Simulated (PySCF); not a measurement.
**Single-point calculation of C5O7Th**

The run: single-point calculation of C5O7Th (Th(O)2(CO)5). Method and program: RKS r2SCAN, Th Stuttgart RSC 1997 with ECP60, O def2-SVP, C def2-SVP; non-relativistic Hamiltonian with a scalar-relativistic core potential; density fitting (PySCF 2.14.0).

The run did not end well.

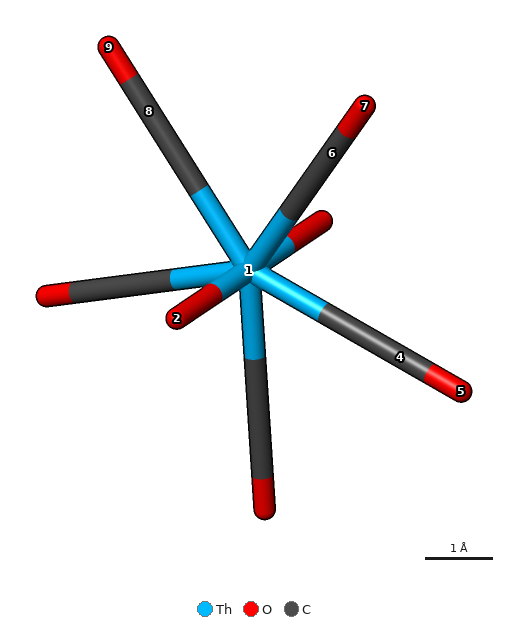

Fig. 1: The structure (stick view, seen at a tilt; atoms are numbered from 1 in the order of the input). Sticks mark near contacts.

### The input
```python
mol = gto.M(atom='''
Th    -0.00000    -0.00000    -0.00000
O      0.00000     0.00000     1.93270
O     -0.00000    -0.00000    -1.93270
C      2.80689    -0.00005    -0.00000
O      3.93856    -0.00007    -0.00000
C      0.86742     2.66949    -0.00000
O      1.21715     3.74577    -0.00000
C     -2.27079     1.64989    -0.00000
O     -3.18632     2.31508    -0.00000
C     -2.27085    -1.64981     0.00000
O     -3.18640    -2.31497     0.00000
C      0.86733    -2.66953     0.00000
O      1.21702    -3.74581     0.00000''',
    basis={'Th': 'Stuttgart RSC 1997', 'O': 'def2-SVP', 'C': 'def2-SVP'},
    ecp={'Th': 'Stuttgart RSC 1997'},
    charge=0, spin=0)
mf = dft.RKS(mol, xc='R2SCAN')
mf.grids.atom_grid = (50, 194)  # f atoms: at least (60, 302), unpruned
mf = mf.density_fit()  # Th AutoAux, O def2-universal-JKFIT, C def2-universal-JKFIT
mf.conv_tol = 1e-08; mf.max_cycle = 94
mf.kernel(dm0)
```

The script is an equivalent of the set-up of the self-consistent field. The run itself was carried out by a driver, which started from the orbitals of the step before it where there was one and computed the further properties.

Run as:
```bash
OMP_NUM_THREADS=4 python <driver script>
```

### The program's output
```
init E= -371.820435573165
  HOMO = -0.765917019689935  LUMO = -0.76263811009988  gap/eV = 0.08922
cycle= 1 E= -531.041551243402  delta_E= -159  |g|= 19.6  |ddm|= 7.08e+04
  HOMO = -8.78611987166216  LUMO = -8.76684945188325  gap/eV = 0.52437
cycle= 2 E= -369.277370885203  delta_E=  162  |g|= 52.5  |ddm|= 7.18e+04
  HOMO = -6.13238655823758  LUMO = -6.03680275675455  gap/eV = 2.60097
cycle= 3 E= -458.97277587264  delta_E= -89.7  |g|=   45  |ddm|= 4.82e+04
  HOMO = -5.35529492969414  LUMO = -5.21741530533607  gap/eV = 3.75190
cycle= 4 E= -474.649603931213  delta_E= -15.7  |g|= 43.8  |ddm|= 6.29e+03
  HOMO = -4.84546623093844  LUMO = -4.69792867860122  gap/eV = 4.01470
cycle= 5 E= -485.805103469571  delta_E= -11.2  |g|= 43.1  |ddm|= 3.27e+03
  HOMO = -4.7579156037061  LUMO = -4.60158315704507  gap/eV = 4.25402
cycle= 6 E= -487.797830474643  delta_E= -1.99  |g|= 42.9  |ddm|=  584
  HOMO = -4.66263436963666  LUMO = -4.50330353817996  gap/eV = 4.33561
cycle= 7 E= -490.138022851856  delta_E= -2.34  |g|= 42.8  |ddm|=  630
  HOMO = -4.60676017220201  LUMO = -4.44565754079218  gap/eV = 4.38383
cycle= 8 E= -491.533156760451  delta_E= -1.4  |g|= 42.7  |ddm|=  333
  HOMO = -4.58155177580305  LUMO = -4.41493027817996  gap/eV = 4.53400
cycle= 9 E= -491.894666511137  delta_E= -0.362  |g|= 42.7  |ddm|= 75.5
  HOMO = -3.97057131397995  LUMO = -3.77088262119003  gap/eV = 5.43381
cycle= 10 E= -508.296905184738  delta_E= -16.4  |g|= 42.1  |ddm|= 3.09e+03
  HOMO = -3.7419313125257  LUMO = -3.54565757584257  gap/eV = 5.34088
...
cycle= 84 E= -458.97577633589  delta_E= 1.08  |g|= 45.1  |ddm|=  419
  HOMO = -5.99583546226419  LUMO = -5.89773910479568  gap/eV = 2.66934
cycle= 85 E= -459.17848874009  delta_E= -0.203  |g|=   45  |ddm|= 80.2
  HOMO = -5.99782520046666  LUMO = -5.89989566789973  gap/eV = 2.66480
cycle= 86 E= -459.157531779471  delta_E= 0.021  |g|=   45  |ddm|= 1.85
  HOMO = -6.01057525611208  LUMO = -5.91233178737647  gap/eV = 2.67334
cycle= 87 E= -458.952117221449  delta_E= 0.205  |g|= 45.1  |ddm|= 64.8
  HOMO = -5.9821467646712  LUMO = -5.88293662393667  gap/eV = 2.69965
cycle= 88 E= -459.433744775866  delta_E= -0.482  |g|=   45  |ddm|=  159
  HOMO = -0.780364177699853  LUMO = -0.777409530088331  gap/eV = 0.08040
cycle= 89 E= -536.118483277652  delta_E= -76.7  |g|= 17.5  |ddm|= 2.33e+04
  HOMO = -5.91972284722614  LUMO = -5.81653296930283  gap/eV = 2.80794
cycle= 90 E= -460.644223077849  delta_E= 75.5  |g|= 44.9  |ddm|= 2.28e+04
  HOMO = -5.92899509443816  LUMO = -5.82634280342562  gap/eV = 2.79331
cycle= 91 E= -460.508677472384  delta_E= 0.136  |g|= 44.9  |ddm|= 28.7
  HOMO = -5.89495601401761  LUMO = -5.79039824714271  gap/eV = 2.84516
cycle= 92 E= -461.104802751346  delta_E= -0.596  |g|= 44.9  |ddm|=  181
  HOMO = -5.88083286942931  LUMO = -5.77554896207635  gap/eV = 2.86492
cycle= 93 E= -461.349650489762  delta_E= -0.245  |g|= 44.9  |ddm|=  117
  HOMO = -5.86857383715321  LUMO = -5.76318738440094  gap/eV = 2.86771
cycle= 94 E= -461.584348728774  delta_E= -0.235  |g|= 44.9  |ddm|=   95
```

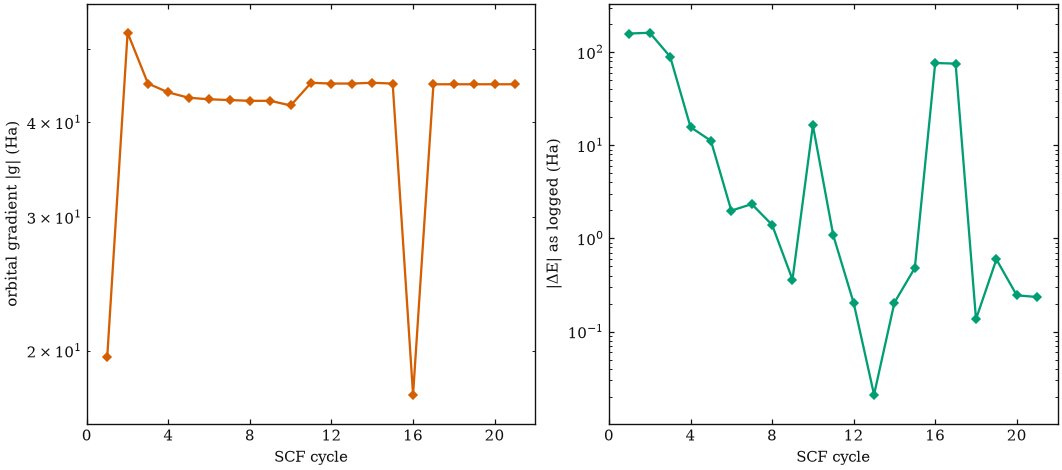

Fig. 2: Convergence of the self-consistent field: orbital gradient |g| and size of the energy change against the SCF cycle. All cycles printed in the log are drawn one after another.

```
SCF not converged.
```

### Outcome

- outcome: not converged
- hardware: 4 threads of Arm Neoverse V1, 24 GiB of memory available, shared host
- wall time: 2.5 min (CPU time 9.9 min)
- peak memory: 5 GiB

### What went wrong

Some settings of this run were drawn to be unusual or wrong (changed: guess = 1e). The run did not converge. Its last values aren't those of a finished run. The SCF reached its limit of 94 cycles.
